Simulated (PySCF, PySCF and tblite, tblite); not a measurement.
# C6H10Se: conformers and averaged spectra

Aim: find the conformers of C6H10Se (`[SeH][C@@H]1C[C@H]2C[C@@H]1C2`), weigh them, and average their properties.

Computed with tblite 0.8.0 (tight binding) and PySCF 2.14.0 (DFT, with response routines of our own); each step states its level. Atoms count from 0 throughout.

## (1) The starting structure

17 atoms, charge 0, multiplicity 1; geometry from: UFF geometry.

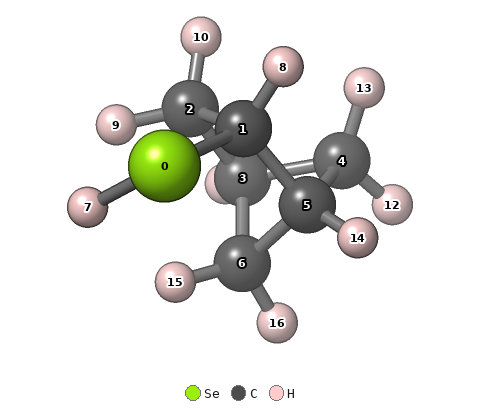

The starting geometry (selenium green, carbon dark grey, hydrogen pink), atoms numbered.

## (2) GFN2-xTB relaxation, conformer 1

What the job is given:

```
{"job": {"xc": "GFN2-xTB", "basis": "xTB", "kind": "relax"}, "charge": 0, "multiplicity": 1}
Se     2.285600     1.407300    -0.865200
C      0.738600     0.955300     0.265000
C      0.805400    -0.467200     0.910200
C     -0.530800    -0.998400     0.340600
C     -1.459700     0.179200     0.580900
C     -0.577200     0.795100    -0.507100
C     -0.426300    -0.592300    -1.115300
H      2.639100    -0.027000    -1.247000
H      0.650800     1.734100     1.057600
H      1.656400    -1.072900     0.569100
H      0.777000    -0.420100     2.016500
H     -0.878900    -2.032500     0.609000
H     -2.507700    -0.006300     0.238600
H     -1.421600     0.651800     1.582200
H     -0.971500     1.639200    -1.118600
H      0.526300    -0.833400    -1.614400
H     -1.312100    -0.899900    -1.712100
```

Command:

```sh
> OMP_NUM_THREADS=1 python ens_run.py task.json out
```

The driver reads the study from task.json and runs its stages one after another.

Standard output:

```text
step      E/eV     max force
  0    -573.89360    1.929
  1    -574.00917    0.711
  2    -574.05181    0.412
  3    -574.08086    0.309
  4    -574.08722    0.276
  5    -574.10515    0.222
  6    -574.10841    0.146
  7    -574.11186    0.101
  8    -574.11317    0.090
  9    -574.11450    0.093
 10    -574.11558    0.093
 11    -574.11698    0.091
 12    -574.11829    0.094
 13    -574.11936    0.078
 14    -574.12012    0.058
 15    -574.12072    0.061
 16    -574.12121    0.054
 17    -574.12158    0.043
 18    -574.12186    0.042
 19    -574.12214    0.045
 20    -574.12247    0.045
 21    -574.12279    0.040
 22    -574.12306    0.043
 23    -574.12333    0.047
 24    -574.12374    0.054
 25    -574.12445    0.086
 26    -574.12565    0.123
 27    -574.12732    0.142
 28    -574.12923    0.104
 29    -574.13107    0.082
 30    -574.13247    0.109
 31    -574.13286    0.121
 32    -574.13411    0.086
 33    -574.13455    0.057
 34    -574.13498    0.053
 35    -574.13530    0.042
 36    -574.13573    0.039
 37    -574.13573    0.039
 38    -574.13585    0.033
 39    -574.13602    0.026
 40    -574.13607    0.026
 41    -574.13625    0.025
 42    -574.13634    0.020
 43    -574.13641    0.022
 44    -574.13645    0.018
 45    -574.13649    0.015
 46    -574.13653    0.017
 47    -574.13656    0.016
 48    -574.13658    0.012
 49    -574.13660    0.011
 50    -574.13661    0.010
 51    -574.13663    0.011
 52    -574.13665    0.012
 53    -574.13666    0.011
 54    -574.13668    0.012
 55    -574.13670    0.011
 56    -574.13671    0.010
 57    -574.13673    0.009
 58    -574.13675    0.012
 59    -574.13677    0.014
 60    -574.13679    0.011
 61    -574.13681    0.010
 62    -574.13682    0.009
 63    -574.13683    0.008
 64    -574.13684    0.007
 65    -574.13685    0.007
 66    -574.13686    0.008
 67    -574.13687    0.010
 68    -574.13688    0.008
 69    -574.13689    0.008
 70    -574.13690    0.008
 71    -574.13691    0.008
 72    -574.13692    0.009
 73    -574.13693    0.007
 74    -574.13693    0.009
 75    -574.13694    0.008
 76    -574.13695    0.007
 77    -574.13696    0.007
 78    -574.13696    0.006
 79    -574.13697    0.010
 80    -574.13698    0.012
 81    -574.13700    0.010
 82    -574.13701    0.010
 83    -574.13702    0.009
 84    -574.13703    0.008
 85    -574.13704    0.006
 86    -574.13705    0.006
 87    -574.13706    0.005
 88    -574.13706    0.005
 89    -574.13706    0.004
 90    -574.13707    0.002
```

Hardware: 1 thread of AMD EPYC 9R14, shared host.

The energy fell by 0.243 eV, and the atoms moved 0.17 Å (root mean square).

GFN2-xTB relaxation, conformer 2:

What the job is given:

```
{"job": {"xc": "GFN2-xTB", "basis": "xTB", "kind": "relax"}, "charge": 0, "multiplicity": 1}
Se     2.399600    -0.999700    -0.936600
C      0.858200    -0.724500     0.249500
C     -0.458800    -1.276000    -0.313600
C     -1.269000     0.046800    -0.315700
C     -0.905200     0.600700     1.068000
C      0.453400     0.746700     0.390400
C     -0.264000     1.002900    -0.929900
H      3.317600    -0.230500     0.034900
H      1.097100    -1.180200     1.253200
H     -0.366500    -1.678600    -1.343100
H     -0.929900    -2.036300     0.349200
H     -2.329400     0.055500    -0.644000
H     -1.398600     1.582800     1.286100
H     -0.966300    -0.105000     1.919700
H      1.173600     1.508000     0.784600
H      0.235200     0.655800    -1.846900
H     -0.654000     2.043900    -1.015700
```

Standard output:

```text
step      E/eV     max force
  0    -573.87259    1.591
  1    -574.01374    0.869
  2    -574.06911    0.467
  3    -574.08989    0.278
  4    -574.09484    0.235
  5    -574.10468    0.202
  6    -574.10982    0.189
  7    -574.11419    0.127
  8    -574.11620    0.105
  9    -574.11773    0.085
 10    -574.11884    0.083
 11    -574.11990    0.091
 12    -574.12116    0.094
 13    -574.12267    0.116
 14    -574.12400    0.104
 15    -574.12482    0.049
 16    -574.12527    0.043
 17    -574.12560    0.045
 18    -574.12586    0.043
 19    -574.12605    0.034
 20    -574.12605    0.034
 21    -574.12614    0.027
 22    -574.12631    0.025
 23    -574.12634    0.024
 24    -574.12649    0.024
 25    -574.12658    0.026
 26    -574.12671    0.032
 27    -574.12682    0.027
 28    -574.12691    0.018
 29    -574.12698    0.023
 30    -574.12706    0.025
 31    -574.12713    0.023
 32    -574.12719    0.017
 33    -574.12723    0.013
 34    -574.12726    0.011
 35    -574.12728    0.011
 36    -574.12730    0.011
 37    -574.12732    0.013
 38    -574.12735    0.016
 39    -574.12738    0.016
 40    -574.12741    0.011
 41    -574.12742    0.007
 42    -574.12743    0.007
 43    -574.12744    0.008
 44    -574.12745    0.009
 45    -574.12746    0.007
 46    -574.12746    0.007
 47    -574.12747    0.006
 48    -574.12748    0.007
 49    -574.12748    0.006
 50    -574.12749    0.006
 51    -574.12749    0.007
 52    -574.12750    0.009
 53    -574.12751    0.009
 54    -574.12753    0.009
 55    -574.12754    0.008
 56    -574.12755    0.008
 57    -574.12756    0.009
 58    -574.12757    0.009
 59    -574.12758    0.007
 60    -574.12759    0.010
 61    -574.12760    0.011
 62    -574.12761    0.010
 63    -574.12762    0.007
 64    -574.12763    0.006
 65    -574.12763    0.007
 66    -574.12764    0.008
 67    -574.12765    0.007
 68    -574.12765    0.006
 69    -574.12766    0.006
 70    -574.12767    0.007
 71    -574.12767    0.007
 72    -574.12767    0.005
 73    -574.12768    0.004
```

Hardware: 1 thread of AMD EPYC 9R14, shared host.

The energy fell by 0.255 eV, and the atoms moved 0.07 Å (root mean square).

## (3) GFN2-xTB relaxation, conformer 3

What the job is given:

```
{"job": {"xc": "GFN2-xTB", "basis": "xTB", "kind": "relax"}, "charge": 0, "multiplicity": 1}
Se     1.642400    -0.298100    -2.189500
C      1.044200     0.222900    -0.401700
C      0.596800    -0.985400     0.475200
C     -0.850600    -0.509100     0.743300
C     -0.630900     0.951900     1.091200
C     -0.275000     1.005500    -0.399000
C     -1.296800    -0.091900    -0.642800
H      2.837600    -1.056300    -1.600800
H      1.865900     0.790900     0.107600
H      0.598900    -1.947900    -0.076900
H      1.175600    -1.068600     1.408700
H     -1.532100    -1.130500     1.385800
H     -1.580000     1.496100     1.335100
H      0.191500     1.181300     1.806900
H     -0.356200     1.978700    -0.939700
H     -1.092900    -0.814400    -1.451400
H     -2.345400     0.286700    -0.661700
```

Standard output:

```text
step      E/eV     max force
  0    -573.86463    1.992
  1    -574.00788    0.809
  2    -574.06016    0.388
  3    -574.08424    0.284
  4    -574.08909    0.261
  5    -574.10228    0.225
  6    -574.10609    0.161
  7    -574.11001    0.100
  8    -574.11155    0.086
  9    -574.11272    0.079
 10    -574.11351    0.080
 11    -574.11448    0.078
 12    -574.11556    0.096
 13    -574.11660    0.086
 14    -574.11731    0.059
 15    -574.11774    0.039
 16    -574.11774    0.039
 17    -574.11792    0.036
 18    -574.11832    0.029
 19    -574.11840    0.028
 20    -574.11861    0.023
 21    -574.11868    0.027
 22    -574.11875    0.028
 23    -574.11881    0.023
 24    -574.11889    0.023
 25    -574.11898    0.026
 26    -574.11907    0.032
 27    -574.11917    0.026
 28    -574.11925    0.024
 29    -574.11933    0.020
 30    -574.11940    0.026
 31    -574.11945    0.022
 32    -574.11948    0.012
 33    -574.11950    0.012
 34    -574.11952    0.016
 35    -574.11954    0.016
 36    -574.11955    0.010
 37    -574.11956    0.007
 38    -574.11957    0.008
 39    -574.11958    0.011
 40    -574.11959    0.012
 41    -574.11960    0.010
 42    -574.11961    0.007
 43    -574.11962    0.009
 44    -574.11962    0.010
 45    -574.11963    0.008
 46    -574.11963    0.005
 47    -574.11964    0.008
 48    -574.11964    0.008
 49    -574.11965    0.006
 50    -574.11965    0.005
 51    -574.11966    0.004
 52    -574.11966    0.005
 53    -574.11966    0.004
```

Hardware: 1 thread of AMD EPYC 9R14, shared host.

The energy fell by 0.255 eV, and the atoms moved 0.06 Å (root mean square).

## (4) Shieldings, conformer 1: PBE0/pcSseg-1

What the job is given:

```
{"job": {"xc": "PBE0", "basis": "pcSseg-1", "kind": "nmr", "pop": true}, "charge": 0, "multiplicity": 1}
Se     2.388251     1.376772    -0.703993
C      0.761128     0.900448     0.317413
C      0.769924    -0.497649     0.970997
C     -0.541422    -1.029254     0.391380
C     -1.468480     0.188305     0.536845
C     -0.514517     0.785395    -0.512965
C     -0.411814    -0.635166    -1.086349
H      2.311944     0.277667    -1.640046
H      0.696840     1.709137     1.050880
H      1.626641    -1.098430     0.664039
H      0.757837    -0.444578     2.059197
H     -0.847577    -2.025845     0.696795
H     -2.470428     0.015557     0.152728
H     -1.516359     0.674414     1.509614
H     -0.785215     1.639701    -1.126809
H      0.508815    -0.909583    -1.602160
H     -1.272566    -0.914862    -1.687476
```

Standard output:

```text
coarse grid: 63136 points
cycle   1  E = -2635.2770154220  dE =  5.615e-02  |g| = 7.201e-01  |ddm| = 3.796e+00
cycle   2  E = -2635.2716307465  dE =  5.385e-03  |g| = 5.281e-01  |ddm| = 7.010e-01
cycle   3  E = -2635.3097530728  dE = -3.812e-02  |g| = 1.828e-01  |ddm| = 5.833e-01
cycle   4  E = -2635.3175097864  dE = -7.757e-03  |g| = 3.885e-02  |ddm| = 2.299e-01
cycle   5  E = -2635.3178293741  dE = -3.196e-04  |g| = 1.276e-02  |ddm| = 4.609e-02
cycle   6  E = -2635.3178678357  dE = -3.846e-05  |g| = 1.818e-03  |ddm| = 1.240e-02
cycle   7  E = -2635.3178685094  dE = -6.738e-07  |g| = 6.411e-04  |ddm| = 2.511e-03
final grid: 134048 points
cycle   8  E = -2635.3179277845  dE = -1.030e-07  |g| = 7.766e-04  |ddm| = 3.688e-03
cycle   9  E = -2635.3179276619  dE =  1.225e-07  |g| = 1.060e-03  |ddm| = 1.860e-03
cycle  10  E = -2635.3179279367  dE = -2.748e-07  |g| = 9.839e-05  |ddm| = 1.037e-03
cycle  11  E = -2635.3179279390  dE = -2.315e-09  |g| = 1.669e-05  |ddm| = 1.086e-04
cycle  12  E = -2635.3179279391  dE = -6.548e-11  |g| = 6.141e-06  |ddm| = 2.580e-05
converged SCF energy = -2635.3179279391

GIAO shielding tensors (ppm)
atom      isotropic    diamagn.    paramagn.     s11        s22        s33       span
  0 Se    1711.743    2996.655   -1284.912   1261.894   1597.846   2275.490   1013.596
  1 C      138.340     245.190    -106.849    117.233    138.369    159.418     42.185
  2 C      143.027     245.594    -102.567    121.962    145.727    161.391     39.429
  3 C      145.865     247.391    -101.526    126.982    141.674    168.941     41.959
  4 C      144.783     250.831    -106.048    136.295    139.284    158.770     22.474
  5 C      137.035     245.192    -108.157    115.415    137.414    158.277     42.862
  6 C      149.173     248.679     -99.506    135.749    148.118    163.652     27.903
  7 H       29.756      29.544       0.212     20.110     28.797     40.361     20.252
  8 H       28.850      30.300      -1.450     23.141     28.013     35.397     12.257
  9 H       29.919      29.927      -0.008     24.568     30.231     34.957     10.389
 10 H       29.323      29.660      -0.336     25.609     26.444     35.917     10.308
 11 H       29.333      31.101      -1.768     24.255     26.029     37.715     13.459
 12 H       29.930      31.389      -1.459     25.771     27.673     36.345     10.573
 13 H       30.799      31.097      -0.298     25.584     28.032     38.780     13.195
 14 H       29.246      31.271      -2.025     23.999     27.843     35.895     11.896
 15 H       30.559      31.383      -0.824     24.167     31.166     36.344     12.177
 16 H       30.017      31.247      -1.230     25.910     28.106     36.033     10.123
```

Run time: 22 s. Hardware: 1 thread of AMD EPYC 9R14, shared host; peak memory 0.79 GiB.

Key values: HOMO -6.33 eV, LUMO 0.43 eV; dipole 1.87 D.

## (5) Shieldings, conformer 2: PBE0/pcSseg-1

What the job is given:

```
{"job": {"xc": "PBE0", "basis": "pcSseg-1", "kind": "nmr", "pop": false}, "charge": 0, "multiplicity": 1}
Se     2.396486    -0.993913    -0.936920
C      0.850883    -0.692999     0.279228
C     -0.458624    -1.261682    -0.304523
C     -1.285392     0.023804    -0.314692
C     -0.940853     0.624862     1.057203
C      0.450689     0.772180     0.418211
C     -0.284892     1.028205    -0.904272
H      3.361980    -0.380604    -0.053079
H      1.130207    -1.149637     1.231143
H     -0.324267    -1.669239    -1.309243
H     -0.890752    -2.037697     0.327009
H     -2.308721    -0.048664    -0.671697
H     -1.425635     1.579446     1.243868
H     -1.029787    -0.020508     1.929534
H      1.198520     1.457720     0.808396
H      0.231656     0.743737    -1.820344
H     -0.678498     2.037020    -0.989732
```

Standard output:

```text
coarse grid: 63136 points
cycle   1  E = -2635.2778464056  dE =  5.324e-02  |g| = 7.217e-01  |ddm| = 3.810e+00
cycle   2  E = -2635.2698984268  dE =  7.948e-03  |g| = 5.387e-01  |ddm| = 7.253e-01
cycle   3  E = -2635.3106271978  dE = -4.073e-02  |g| = 1.849e-01  |ddm| = 6.271e-01
cycle   4  E = -2635.3185934632  dE = -7.966e-03  |g| = 3.903e-02  |ddm| = 2.401e-01
cycle   5  E = -2635.3189005841  dE = -3.071e-04  |g| = 1.345e-02  |ddm| = 4.858e-02
cycle   6  E = -2635.3189443493  dE = -4.377e-05  |g| = 1.865e-03  |ddm| = 1.336e-02
cycle   7  E = -2635.3189448946  dE = -5.454e-07  |g| = 6.469e-04  |ddm| = 2.182e-03
final grid: 134048 points
cycle   8  E = -2635.3188421781  dE = -5.887e-08  |g| = 8.188e-04  |ddm| = 3.622e-03
cycle   9  E = -2635.3188420752  dE =  1.029e-07  |g| = 1.074e-03  |ddm| = 1.750e-03
cycle  10  E = -2635.3188423246  dE = -2.495e-07  |g| = 9.298e-05  |ddm| = 9.904e-04
cycle  11  E = -2635.3188423267  dE = -2.089e-09  |g| = 1.740e-05  |ddm| = 1.041e-04
cycle  12  E = -2635.3188423268  dE = -6.003e-11  |g| = 5.634e-06  |ddm| = 2.998e-05
converged SCF energy = -2635.3188423268

GIAO shielding tensors (ppm)
atom      isotropic    diamagn.    paramagn.     s11        s22        s33       span
  0 Se    1772.944    2997.302   -1224.358   1339.369   1580.968   2398.495   1059.127
  1 C      140.263     244.936    -104.673    116.307    141.271    163.212     46.905
  2 C      150.671     245.498     -94.827    141.772    146.827    163.415     21.643
  3 C      146.223     247.994    -101.772    128.375    141.180    169.113     40.738
  4 C      146.764     250.257    -103.492    139.007    141.221    160.064     21.057
  5 C      137.214     244.889    -107.675    116.490    137.931    157.222     40.732
  6 C      147.866     248.538    -100.672    135.375    145.373    162.849     27.474
  7 H       29.563      29.930      -0.367     19.810     25.750     43.129     23.319
  8 H       27.993      30.409      -2.417     20.926     28.329     34.723     13.796
  9 H       30.333      29.497       0.836     24.767     30.168     36.063     11.296
 10 H       29.676      29.427       0.249     25.186     26.671     37.172     11.986
 11 H       29.319      31.045      -1.726     24.176     26.019     37.763     13.588
 12 H       29.933      31.311      -1.378     25.717     27.689     36.395     10.678
 13 H       30.810      30.940      -0.129     25.562     28.035     38.834     13.272
 14 H       29.540      31.739      -2.198     23.984     28.345     36.293     12.309
 15 H       29.971      29.871       0.100     23.727     30.608     35.578     11.851
 16 H       30.048      31.086      -1.038     26.049     28.031     36.063     10.014
```

Run time: 20 s. Hardware: 1 thread of AMD EPYC 9R14, shared host; peak memory 0.92 GiB.

Key values: HOMO -6.37 eV, LUMO 0.27 eV; dipole 1.71 D.

## (6) Shieldings, conformer 3: PBE0/pcSseg-1

What the job is given:

```
{"job": {"xc": "PBE0", "basis": "pcSseg-1", "kind": "nmr", "pop": false}, "charge": 0, "multiplicity": 1}
Se     1.653315    -0.298726    -2.186928
C      1.041034     0.204581    -0.360176
C      0.577563    -0.985048     0.505964
C     -0.858024    -0.531986     0.771591
C     -0.660853     0.958987     1.087653
C     -0.252017     1.011388    -0.394307
C     -1.304153    -0.083031    -0.627179
H      2.816920    -1.014770    -1.712021
H      1.869659     0.764524     0.079043
H      0.613436    -1.933566    -0.030637
H      1.163946    -1.079398     1.419990
H     -1.472441    -1.176640     1.393625
H     -1.590674     1.483699     1.290299
H      0.091380     1.224356     1.828710
H     -0.243201     1.939065    -0.961613
H     -1.131903    -0.769857    -1.455435
H     -2.320984     0.298450    -0.658488
```

Standard output:

```text
coarse grid: 63136 points
cycle   1  E = -2635.2767254627  dE =  5.124e-02  |g| = 7.210e-01  |ddm| = 3.796e+00
cycle   2  E = -2635.2694453267  dE =  7.280e-03  |g| = 5.346e-01  |ddm| = 7.238e-01
cycle   3  E = -2635.3095702873  dE = -4.012e-02  |g| = 1.833e-01  |ddm| = 6.119e-01
cycle   4  E = -2635.3173783878  dE = -7.808e-03  |g| = 3.884e-02  |ddm| = 2.277e-01
cycle   5  E = -2635.3176816741  dE = -3.033e-04  |g| = 1.318e-02  |ddm| = 4.650e-02
cycle   6  E = -2635.3177237383  dE = -4.206e-05  |g| = 1.889e-03  |ddm| = 1.308e-02
cycle   7  E = -2635.3177243434  dE = -6.051e-07  |g| = 6.140e-04  |ddm| = 2.159e-03
final grid: 134048 points
cycle   8  E = -2635.3177641571  dE = -6.143e-08  |g| = 7.889e-04  |ddm| = 3.108e-03
cycle   9  E = -2635.3177640599  dE =  9.726e-08  |g| = 1.034e-03  |ddm| = 1.625e-03
cycle  10  E = -2635.3177642952  dE = -2.354e-07  |g| = 9.113e-05  |ddm| = 9.391e-04
cycle  11  E = -2635.3177642973  dE = -2.042e-09  |g| = 1.548e-05  |ddm| = 9.808e-05
cycle  12  E = -2635.3177642973  dE = -5.275e-11  |g| = 5.147e-06  |ddm| = 2.594e-05
converged SCF energy = -2635.3177642973

GIAO shielding tensors (ppm)
atom      isotropic    diamagn.    paramagn.     s11        s22        s33       span
  0 Se    1714.469    2997.162   -1282.693   1219.608   1663.195   2260.603   1040.995
  1 C      140.812     244.786    -103.974    115.453    148.320    158.664     43.211
  2 C      142.692     245.817    -103.125    118.997    148.220    160.858     41.861
  3 C      145.037     246.992    -101.954    126.559    140.692    167.860     41.301
  4 C      145.231     250.150    -104.919    136.409    139.329    159.954     23.545
  5 C      141.221     245.167    -103.946    124.223    139.067    160.374     36.151
  6 C      148.421     248.924    -100.502    134.083    148.014    163.168     29.085
  7 H       29.523      29.642      -0.119     20.165     26.489     41.917     21.752
  8 H       27.994      30.408      -2.414     20.935     28.497     34.549     13.614
  9 H       29.663      29.896      -0.233     24.350     30.012     34.628     10.278
 10 H       29.484      30.029      -0.545     25.704     26.733     36.016     10.312
 11 H       29.251      30.952      -1.701     24.150     26.070     37.531     13.381
 12 H       29.933      31.240      -1.307     25.823     27.761     36.215     10.393
 13 H       30.793      30.821      -0.028     25.486     28.001     38.891     13.405
 14 H       29.279      30.940      -1.661     23.663     27.910     36.263     12.600
 15 H       29.932      29.833       0.099     23.252     30.776     35.768     12.516
 16 H       30.038      31.104      -1.066     26.102     28.050     35.963      9.861
```

Run time: 20 s. Hardware: 1 thread of AMD EPYC 9R14, shared host; peak memory 0.92 GiB.

This run: HOMO -6.30 eV, LUMO 0.33 eV; dipole 1.72 D.

(Part 1 of 2 ends here.)
